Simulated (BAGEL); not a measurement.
**HF/6-31G(d) (density fitting with qzvpp-jkfit, spherical functions) run of [P5]− (SMILES p1pp[p-]p1)**

What is the vertical singlet–triplet gap of [P5]− at HF/6-31G* (density fitting with qzvpp-jkfit, spherical functions)? 

Program for the calculation: BAGEL 1.2.2.

8 further runs of the same task are left out: 7 that didn't finish, 1 set aside as unsound or not needed.

**1. The structure to begin with**

[P5]− has 5 atoms, charge -1, and is taken as a singlet. As SMILES, `p1pp[p-]p1`. The shape is that of a GFN2-xTB optimisation.

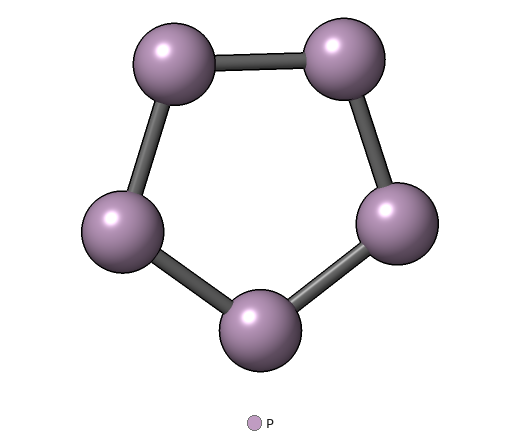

The structure, seen from a chosen angle (phosphorus pink).

**2. A single-point energy at HF/6-31G(d) (density fitting with qzvpp-jkfit, spherical functions)**

File hf.json:

```json
{ "bagel" : [

{
  "title" : "molecule",
  "basis" : "6-31gs.json",
  "df_basis" : "qzvpp-jkfit",
  "angstrom" : "true",
  "geometry" : [
    { "atom" : "P", "xyz" : [       0.045680,       1.452700,       1.028120 ] },
    { "atom" : "P", "xyz" : [      -1.232390,      -0.186900,       1.271250 ] },
    { "atom" : "P", "xyz" : [      -0.807520,      -1.567790,      -0.242790 ] },
    { "atom" : "P", "xyz" : [       0.733620,      -0.782510,      -1.420750 ] },
    { "atom" : "P", "xyz" : [       1.260610,       1.084500,      -0.635830 ] }
  ]
},

{ "title" : "hf", "charge" : -1 },

{ "title" : "print", "file" : "orbitals.molden", "orbitals" : "true" }

]}
```

The basis set 6-31G* is read from a file made from the Basis Set Exchange's data (not shown).

Run with:

```
BAGEL_NUM_THREADS=1 BAGEL hf.json > hf.out
```

Standard output:

```text
* using 1 threads per process

  ===============================================================
  ===============================================================

  *** Geometry ***

  { "atom" : "P", "xyz" : [      0.086323,      2.745205,      1.942865 ] },
  { "atom" : "P", "xyz" : [     -2.328880,     -0.353190,      2.402314 ] },
  { "atom" : "P", "xyz" : [     -1.525992,     -2.962694,     -0.458807 ] },
  { "atom" : "P", "xyz" : [      1.386341,     -1.478730,     -2.684828 ] },
  { "atom" : "P", "xyz" : [      2.382208,      2.049408,     -1.201545 ] },

  Number of auxiliary basis functions:      640

  Since a DF basis is specified, we compute 2- and 3-index integrals:
    o Being stored without compression. Storage requirement is 0.041 GB

  Number of basis functions:       90
  Number of electrons      :       75

    * METHOD: MOLECULE                             0.48

  *** RHF ***

  === Nuclear Repulsion ===
   460.2629754037

      * DIIS with orbital gradients will be used.

  === RHF iteration (6-31gs.json) ===
      0      -1703.62942498          0.00413678           0.16
      1      -1703.67511217          0.00244539           0.15
      2      -1703.68202952          0.00081836           0.15
      3      -1703.68390932          0.00011788           0.20
      4      -1703.68393853          0.00002236           0.21
      5      -1703.68393978          0.00000338           0.21
      6      -1703.68393983          0.00000159           0.20
      7      -1703.68393983          0.00000075           0.20
      8      -1703.68393983          0.00000008           0.21
      9      -1703.68393983          0.00000003           0.21
     10      -1703.68393983          0.00000001           0.19
    * SCF iteration converged.

    * Permanent dipole moment:
           (    0.000000,    -0.000001,    -0.000001) a.u.

    * METHOD: HF                                   2.33

    * METHOD: PRINT                                0.01

  ===============================================================
```

Wall time 3 s (1 thread of Arm Neoverse V2, shared host); peak memory 0.18 GiB.

**3. The triplet, same level**

File calc.json:

```json
{ "bagel": [

{
  "title": "molecule",
  "basis": "6-31gs.json",
  "df_basis": "qzvpp-jkfit",
  "angstrom": "true",
  "geometry": [
    { "atom": "P", "xyz": [       0.045680,       1.452700,       1.028120 ] },
    { "atom": "P", "xyz": [      -1.232390,      -0.186900,       1.271250 ] },
    { "atom": "P", "xyz": [      -0.807520,      -1.567790,      -0.242790 ] },
    { "atom": "P", "xyz": [       0.733620,      -0.782510,      -1.420750 ] },
    { "atom": "P", "xyz": [       1.260610,       1.084500,      -0.635830 ] }
  ]
},

{ "title": "rohf", "charge": -1, "nopen": 2 },

{ "title": "print", "file": "orbitals.molden", "orbitals": "true" }

]}
```

The basis set 6-31G* is read from a file made from the Basis Set Exchange's data (not shown).

Run with:

```
BAGEL_NUM_THREADS=1 BAGEL calc.json > calc.out
```

Standard output:

```text
* using 1 threads per process

  ===============================================================
  ===============================================================

  *** Geometry ***

  { "atom" : "P", "xyz" : [      0.086323,      2.745205,      1.942865 ] },
  { "atom" : "P", "xyz" : [     -2.328880,     -0.353190,      2.402314 ] },
  { "atom" : "P", "xyz" : [     -1.525992,     -2.962694,     -0.458807 ] },
  { "atom" : "P", "xyz" : [      1.386341,     -1.478730,     -2.684828 ] },
  { "atom" : "P", "xyz" : [      2.382208,      2.049408,     -1.201545 ] },

  Number of auxiliary basis functions:      640

  Since a DF basis is specified, we compute 2- and 3-index integrals:
    o Being stored without compression. Storage requirement is 0.041 GB

  Number of basis functions:       90
  Number of electrons      :       75

    * METHOD: MOLECULE                             0.47

  *** Open-shell HF ***

  === Nuclear Repulsion ===
   460.2629754037

      * DIIS with orbital gradients will be used.

  === ROHF iteration (6-31gs.json) ===
      0      -1703.48626989          0.00931521           0.40
      1      -1703.52343367          0.00760592           0.41
      2      -1703.52907393          0.00666719           0.40
      3      -1703.54504348          0.00181177           0.41
      4      -1703.54854525          0.00118071           0.41
      5      -1703.55171545          0.00102660           0.41
      6      -1703.55543541          0.00070993           0.40
      7      -1703.55699452          0.00046156           0.40
      8      -1703.55749127          0.00022462           0.41
      9      -1703.55769757          0.00012627           0.42
     10      -1703.55766082          0.00010383           0.41
     11      -1703.55778203          0.00004691           0.40
     12      -1703.55776611          0.00004231           0.42
     13      -1703.55777317          0.00003706           0.42
     14      -1703.55778662          0.00003752           0.40
     15      -1703.55780157          0.00002860           0.41
[... 35 lines of this table left out ...]
     51      -1703.55784427          0.00000005           0.41
     52      -1703.55784427          0.00000005           0.42
     53      -1703.55784427          0.00000005           0.40
     54      -1703.55784427          0.00000004           0.42
     55      -1703.55784427          0.00000003           0.41
     56      -1703.55784427          0.00000002           0.41
     57      -1703.55784427          0.00000001           0.41
     58      -1703.55784427          0.00000001           0.40
    * SCF iteration converged.

    * S^2 (ROHF) is 2.0000

    * Permanent dipole moment:
           (   -0.013822,    -0.438774,    -0.310323) a.u.

    * METHOD: ROHF                                24.68

    * METHOD: PRINT                                0.01

  ===============================================================
```

Wall time 26 s (1 thread of Arm Neoverse V2, shared host); peak memory 0.18 GiB.

**4. Results**

At HF/6-31G* (density fitting with qzvpp-jkfit, spherical functions):

| quantity | value |
| --- | --- |
| singlet: total energy | -1703.68394 Eh |
| singlet: HOMO energy | -4.03 eV |
| singlet: LUMO energy | 5.12 eV |
| singlet: HOMO–LUMO gap (to an unbound level, set by the basis) | 9.15 eV |
| triplet: total energy | -1703.55784 Eh |
| triplet: ⟨S²⟩ | 2.000 |
| vertical energy of the triplet above the singlet | 3.431 eV |

In words: At this shape the triplet lies 3.43 eV (331 kJ/mol) above the singlet.
